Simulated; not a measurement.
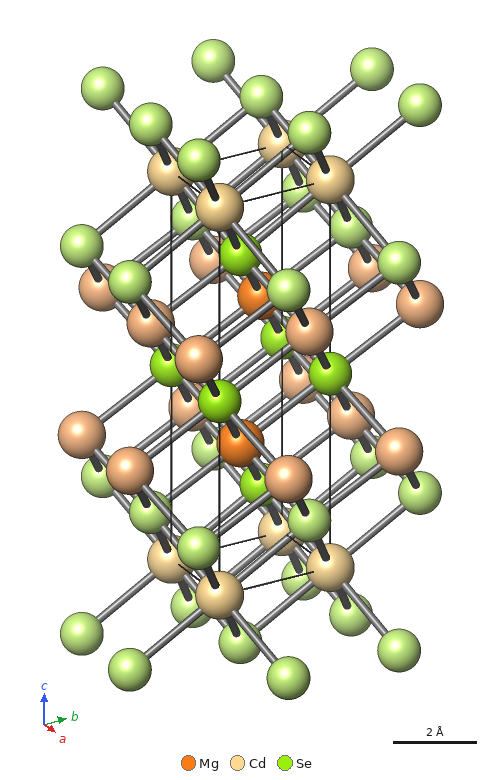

Shown here is a ball-and-stick view of the crystal, taken slightly off an axis. The outline marks the conventional unit cell. The first bonded neighbours in the surrounding cells are also shown, in fainter colours.

Mg₂CdSe₃, space group P-3m1 (No. 164), a = 3.954 Å, b = 3.954 Å, c = 9.686 Å, α = 90.00°, β = 90.00°, γ = 120.00°. The cell started as a structure type filled with these elements by a generator (whether the compound takes this form wasn't checked). Earlier steps of the study, as a rule a relaxation of our own, may have changed the cell and positions, so they can lie some per cent off the listed ones. It was run through an electronic-structure code as a DFT input.

This one geometry was computed with an electronic-structure code (DFT, plane waves, PAW) at three levels of theory: PBE, HSE06 and r2SCAN.

Q: Which level gives the highest pressure at this volume, and what does that say about its equilibrium volume?

A: Highest: PBE (0.0 GPa), which points to the largest equilibrium volume. Lowest, with the smallest volume: HSE06 (-1.6 GPa) and r2SCAN (-1.4 GPa). Levels within 0.5 GPa of each other can't be told apart.

Q: How does the band gap change with the level of theory?

A: PBE: a gap of 0.88 eV, indirect; r2SCAN: a gap of 1.43 eV, indirect; HSE06: a gap of 1.72 eV, indirect.

Q: Collect the results in a table.

A:
| level | cutoff (eV) | k-mesh of the run's cell | gap (eV) | pressure (GPa) |
| --- | --- | --- | --- | --- |
| PBE | 420 | 12×12×4 | 0.88 | 0.0 |
| HSE06 | 420 | 6×6×2 | 1.72 | -1.6 |
| r2SCAN | 500 | 12×12×4 | 1.43 | -1.4 |

Gaps are taken on the k-mesh, the band path or extra points of each run.

Wall time of the runs with 6 atoms in the input: PBE single point, 19 s; r2SCAN single point, 30 s; HSE06 single point, 3.6 min. They ran on 4 threads of Intel Xeon 6975P-C (Granite Rapids). Launch command: `dft run input.yaml --threads 4 --pin off --max-ram 8192MiB --backend cpu --events-out ev --progress --plain --runs-dir out`. Each time covers all that its run computed. The hosts were shared with other jobs. The program was a development build.
